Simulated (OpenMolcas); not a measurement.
# One shape, several levels: CH4BN (SMILES B1CN1)

Aim: a comparison of 6 runs (HF/MINI, HF/STO-3G, HF/3-21G, PBE0/def2-SVP, B3LYP/aug-cc-pVDZ, MP2/pcseg-2) of CH4BN. 

The results are computed with OpenMolcas 26.06.

2 further runs of the same task are left out: 1 that didn't finish, 1 set aside as unsound or not needed.

**1. The molecule**

CH4BN: 7 atoms, total charge 0, spin state singlet. As SMILES, `B1CN1`. The shape is that of a GFN2-xTB optimisation.

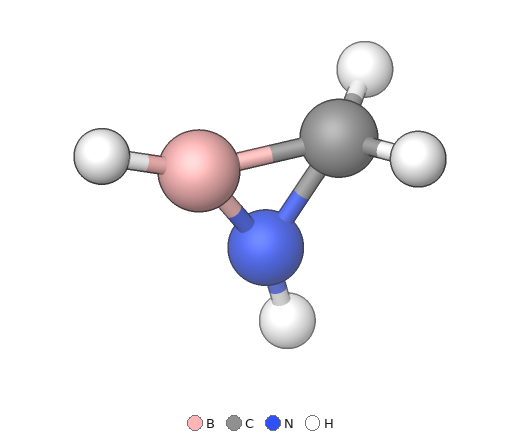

Viewed from a chosen angle; boron pink, carbon grey, nitrogen blue, hydrogen white.

**2. The energy at HF/MINI (RICD fitting, PCM dichloroethane) (run 1)**

Contents of mol.xyz:

```xyz
7

B     -0.809240    -0.393500    -0.371710
C      0.139690     0.712950     0.165900
N      0.426620    -0.712960     0.048980
H     -1.783620    -0.820210    -0.809050
H      0.714220     1.368880    -0.485570
H      0.078850     1.104540     1.179190
H      1.233490    -1.259700     0.272260
```

Contents of mol.inp:

```
* CH4BN Hartree-Fock
>>> EXPORT MOLCAS_PRINT=2

&GATEWAY
 BasLib = $CurrDir
 Coord = mol.xyz
 Basis = MINI
 Group = Full
 RICD
 aCD
 RF-Input
 PCM-Model
 Solvent=dichloroethane
 End of RF-Input

&SEWARD

&SCF
 PrOrbitals = 1 1
```

The basis set MINI is read from a file made from the Basis Set Exchange's data (not shown).

The run is started by

```console
$ export MOLCAS_MEM=1860
$ pymolcas mol.inp > mol.log
```

The program printed:

```text
--- Start Module: gateway ---
[...]
--- Stop Module: gateway /rc=_RC_ALL_IS_WELL_ ---
--- Start Module: seward ---
[...]
      Basis functions           19
--- Stop Module: seward /rc=_RC_ALL_IS_WELL_ ---
--- Start Module: scf ---
[...]
       Convergence after  11 Iterations
[...]
::    Total SCF energy                               -118.3055342692
[...]
      Total spin, S                                     0.0000000000
[...]
      Total electronic charge=   22.000000
      Total            charge=   -0.000000
[...]
      Dipole Moment (debye):
      Origin of the operator (angstrom)=   -0.0247   -0.1307   -0.0306
                   X=  1.7316E+00               Y= -9.6603E-01               Z=  5.0988E-01           Total=  2.0474E+00
      Quadrupole Moment (debye*angstrom):
[...]
--- Stop Module: scf /rc=_RC_ALL_IS_WELL_ ---
[...]
```

Wall time 2 s (1 thread of Arm Neoverse V2, shared host).

**3. Energy and gradient at HF/STO-3G (run 2)**

Contents of job.inp:

```
>>> EXPORT MOLCAS_PRINT=2
&GATEWAY
BasLib=$CurrDir
Coord
7
angstrom
B       -0.809240      -0.393500      -0.371710
C        0.139690       0.712950       0.165900
N        0.426620      -0.712960       0.048980
H       -1.783620      -0.820210      -0.809050
H        0.714220       1.368880      -0.485570
H        0.078850       1.104540       1.179190
H        1.233490      -1.259700       0.272260
Basis=STO-3G
Group=NoSym
&SEWARD
&SCF
Thresholds=1e-10 1e-07 1e-07 1e-05
PrOrbitals=1 2
&ALASKA
```

The basis set STO-3G is read from a file made from the Basis Set Exchange's data (not shown).

The run is started by

```console
$ export MOLCAS_MEM=1860
$ pymolcas job.inp > job.log
```

The program printed:

```text
--- Start Module: gateway ---
[...]
--- Stop Module: gateway /rc=_RC_ALL_IS_WELL_ ---
[...]
      Basis functions           19
[...]
--- Start Module: scf ---
[...]
       Convergence after  12 Iterations
[...]
::    Total SCF energy                               -117.8011007177
[...]
      Total spin, S                                     0.0000000000
[...]
      Total electronic charge=   22.000000
      Total            charge=   -0.000000
[...]
      Dipole Moment (debye):
      Origin of the operator (angstrom)=   -0.0247   -0.1307   -0.0306
                   X=  8.1649E-01               Y= -5.8028E-01               Z=  2.2182E-01           Total=  1.0260E+00
      Quadrupole Moment (debye*angstrom):
[...]
--- Stop Module: scf /rc=_RC_ALL_IS_WELL_ ---
--- Start Module: alaska ---
[...]
 *              Molecular gradients               *
 **************************************************
  Irreducible representation: a
 ------------------------------------------------------------------------------------------
                              X                       Y                       Z
 ------------------------------------------------------------------------------------------
  B1               -2.33262250850093E-02    7.43974053326257E-03   -7.88720052451763E-03
  C2               -2.78702464860320E-03    4.35812748766118E-03    4.64218927196391E-05
  N3                3.12325358690151E-02   -2.31324549314209E-02    8.28708927139710E-03
  H4                1.24701943056582E-03   -2.57176900676903E-03    1.50375825726856E-04
  H5                3.37880968255555E-03   -9.57399491144706E-04    7.73465526455963E-04
  H6                3.18502569103579E-03   -1.19144276514693E-03    1.03484803291298E-03
  H7               -1.29301409395568E-02    1.60551981735604E-02   -2.40500002469368E-03
 ------------------------------------------------------------------------------------------
--- Stop Module: alaska /rc=_RC_ALL_IS_WELL_ ---
[...]
```

Wall time 1.6 s (1 thread of Arm Neoverse V2, shared host); peak memory 0.37 GiB.

Run 3 isn't shown in full; the table further down has it.

**4. Energy and gradient at PBE0/def2-SVP (run 4)**

Contents of test.input:

```
* CH4BN Kohn-Sham DFT

&GATEWAY
 BasLib
 $CurrDir
 Coord
 7
 angstrom
 B       -0.809240      -0.393500      -0.371710
 C        0.139690       0.712950       0.165900
 N        0.426620      -0.712960       0.048980
 H       -1.783620      -0.820210      -0.809050
 H        0.714220       1.368880      -0.485570
 H        0.078850       1.104540       1.179190
 H        1.233490      -1.259700       0.272260
 Basis
 def2-SVP
 Group
 NoSym

&SEWARD
 GridInput
 Grid=UltraFine
 End of Grid

&SCF
 KSDFT
 PBE0
 Thresholds
 1e-10 1e-07 1e-07 1e-05
 PrOrbitals
 0

&ALASKA
```

The basis set def2-SVP is read from a file made from the Basis Set Exchange's data (not shown).

The run is started by

```console
$ export MOLCAS_MEM=1860
$ pymolcas test.input > test.log
```

The program printed:

```text
--- Start Module: gateway ---
[...]
--- Stop Module: gateway /rc=_RC_ALL_IS_WELL_ ---
[...]
      Basis functions           62
[...]
--- Start Module: scf ---
[...]
       Convergence after  13 Iterations
[...]
::    Total KS-DFT energy                            -119.8421820454
[...]
      Total spin, S                                     0.0000000000
[...]
      Total electronic charge=   22.000000
      Total            charge=   -0.000000
[...]
      Dipole Moment (debye):
      Origin of the operator (angstrom)=   -0.0247   -0.1307   -0.0306
                   X=  1.1820E+00               Y= -6.0885E-01               Z=  3.5769E-01           Total=  1.3768E+00
      Quadrupole Moment (debye*angstrom):
[...]
--- Stop Module: scf /rc=_RC_ALL_IS_WELL_ ---
[...]
--- Start Module: alaska ---
[...]
 *              Molecular gradients               *
 **************************************************
  Irreducible representation: a
 ------------------------------------------------------------------------------------------
                              X                       Y                       Z
 ------------------------------------------------------------------------------------------
  B1               -1.44095268273539E-02   -3.53006374560239E-03   -6.13146308357448E-03
  C2               -5.48568458319376E-03    9.08297222595777E-04   -1.62178949524594E-03
  N3                1.74076026418923E-03   -3.29473875797071E-03    1.51145152902155E-04
  H4                2.12742736879270E-02    8.33267960053496E-03    9.45202425607361E-03
  H5               -1.89857904864366E-03   -5.90288259646732E-03    7.03994909211736E-03
  H6                3.80747174786868E-03   -3.64566534264910E-03   -8.10508479170746E-03
  H7               -5.02871524065585E-03    7.13237361956454E-03   -7.84781130567569E-04
 ------------------------------------------------------------------------------------------
--- Stop Module: alaska /rc=_RC_ALL_IS_WELL_ ---
[...]
```

It took 18 s on 1 thread of Arm Neoverse V2, shared host; peak memory 0.4 GiB.

Run 5 isn't shown in full; the table further down has it.

**5. A single-point energy at MP2/pcseg-2 (run 6)**

Contents of job.input:

```
&gateway
  baslib = $CurrDir
  coord
  7
  bohr
  B     -1.52924197    -0.74360723    -0.70243010
  C      0.26397584     1.34728024     0.31350556
  N      0.80619496    -1.34729914     0.09255879
  H     -3.37055331    -1.54997226    -1.52888292
  H      1.34968019     2.58680830    -0.91759431
  H      0.14900490     2.08727809     2.22834615
  H      2.33095828    -2.38048800     0.51449683
  basis = pcseg-2
  group = NoSym

&seward

&scf
  thresholds = 1e-10 1e-07 1e-07 1e-05
  prorbitals = 0

&mbpt2
  frozen = 3
```

The basis set pcseg-2 is read from a file made from the Basis Set Exchange's data (not shown).

The run is started by

```console
$ export MOLCAS_MEM=1860
$ pymolcas job.input > job.log
```

The program printed:

```text
--- Start Module: gateway ---
[...]
--- Stop Module: gateway /rc=_RC_ALL_IS_WELL_ ---
[...]
      Basis functions          146
[...]
--- Start Module: scf ---
[...]
       Convergence after  13 Iterations
[...]
::    Total SCF energy                               -119.3306911009
[...]
      Total spin, S                                     0.0000000000
[...]
      Total electronic charge=   22.000000
      Total            charge=   -0.000000
[...]
      Dipole Moment (debye):
      Origin of the operator (angstrom)=   -0.0247   -0.1307   -0.0306
                   X=  7.2544E-01               Y= -4.9536E-01               Z=  2.0174E-01           Total=  9.0130E-01
      Quadrupole Moment (debye*angstrom):
[...]
--- Stop Module: scf /rc=_RC_ALL_IS_WELL_ ---
[...]
--- Start Module: mbpt2 ---
[...]
WARNING!
Default frozen orbitals as non valence orbitals is overwritten by user input.
Default values:   3
[...]
       Reference weight ( Cref**2 )         =        0.87122
::    Total MBPT2 energy                             -119.8019309269
[...]
      Total MBPT2 calculations                           1.26      1.38
--- Stop Module: mbpt2 /rc=_RC_ALL_IS_WELL_ ---
[...]
```

Wall time 32 s (1 thread of Arm Neoverse V2, shared host); peak memory 1.2 GiB.

**6. The series**

| run | level | integral approximation | symmetry | energy (Eh) | HOMO energy (eV) | LUMO energy (eV) | HOMO–LUMO gap (eV) | wall time |
| --- | --- | --- | --- | --- | --- | --- | --- | --- |
| 1 | HF/MINI (RICD fitting, PCM dichloroethane) | RICD aCD | Full | -118.305534 | -12.15 | 3.71 | 15.86 | 2 s |
| 2 | HF/STO-3G | none | none | -117.801101 | -9.10 | 8.94 | 18.05 | 1.6 s |
| 3 | HF/3-21G | none | none | -118.619160 | -10.66 | 4.66 | 15.32 | 1.8 s |
| 4 | PBE0/def2-SVP | none | none | -119.842182 | -7.57 | 0.51 | 8.08 | 18 s |
| 5 | B3LYP/aug-cc-pVDZ | none | none | -120.095952 | -7.42 | -0.22 | 7.20 | 47 s |
| 6 | MP2/pcseg-2 | none | none | -119.801931 | -10.78 | 2.82 | 13.60 | 32 s |

**7. What came out**

```
                                          quantity          value
                               run 6: total energy  -119.80193 Eh
         run 6: dipole moment (mean-field density)         0.90 D
        run 6: HOMO energy (Hartree–Fock orbitals)      -10.78 eV
        run 6: LUMO energy (Hartree–Fock orbitals)        2.82 eV
      run 6: HOMO–LUMO gap (Hartree–Fock orbitals)       13.60 eV
run 6: correlation energy (3 core orbitals frozen)     -471.2 mEh
```

In words: Over runs 2, 3, 4, 5 the dipole moment (its size) runs from 1.03 D (HF/STO-3G) to 1.38 D (PBE0/def2-SVP). The two ends differ in method and basis. Over runs 1, 2, 3, 4, 5 the HOMO–LUMO gap runs from 7.20 eV (B3LYP/aug-cc-pVDZ) to 18.05 eV (HF/STO-3G). Totals of different functionals can't be ranked against each other. In runs 1, 2 the basis is minimal, so the values are rough. All runs together took 1.7 min, the longest 47 s.
